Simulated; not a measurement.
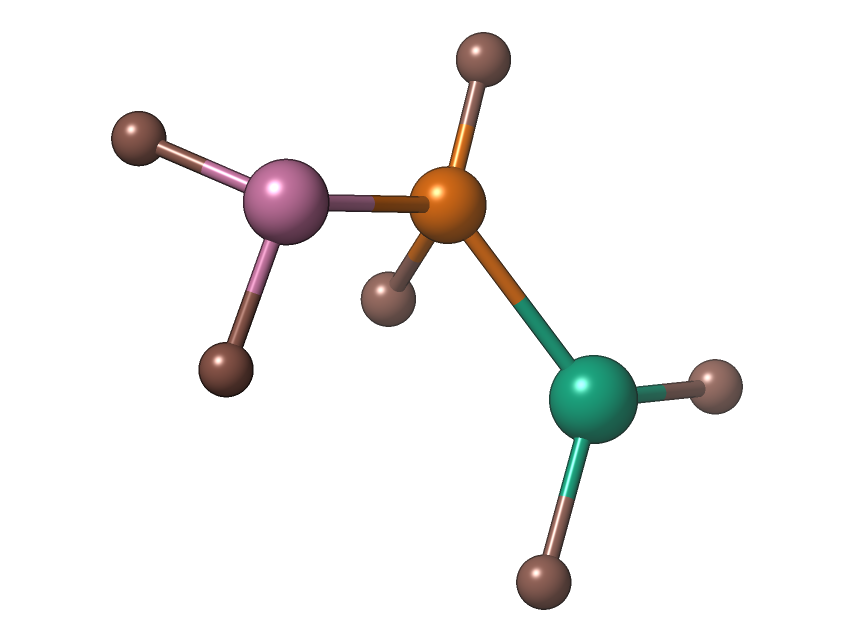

The picture shows a molecular structure as a ball-and-stick model. Colours: boron orange, silicon teal, sulfur pink, hydrogen brown.

Charge +1, singlet. The geometry was computed by an optimisation with PBE0-D4/def2-TZVP. No frequency run is at hand to confirm it as a minimum.

**What is the molecular formula?**

BH6SSi(+), 9 atoms: 1 boron, 6 hydrogen, 1 sulfur and 1 silicon.

**How many atoms are distinct by symmetry?**

9: 1 B, 1 Si, 1 S, 1 H, 1 H, 1 H, 1 H, 1 H, 1 H.

Time and hardware: the PBE0-D4/def2-TZVP run behind this (9 atoms in its input) took 24 s of wall time on 2 threads of Arm Neoverse V1. The host was shared with other jobs. The program was a development build.
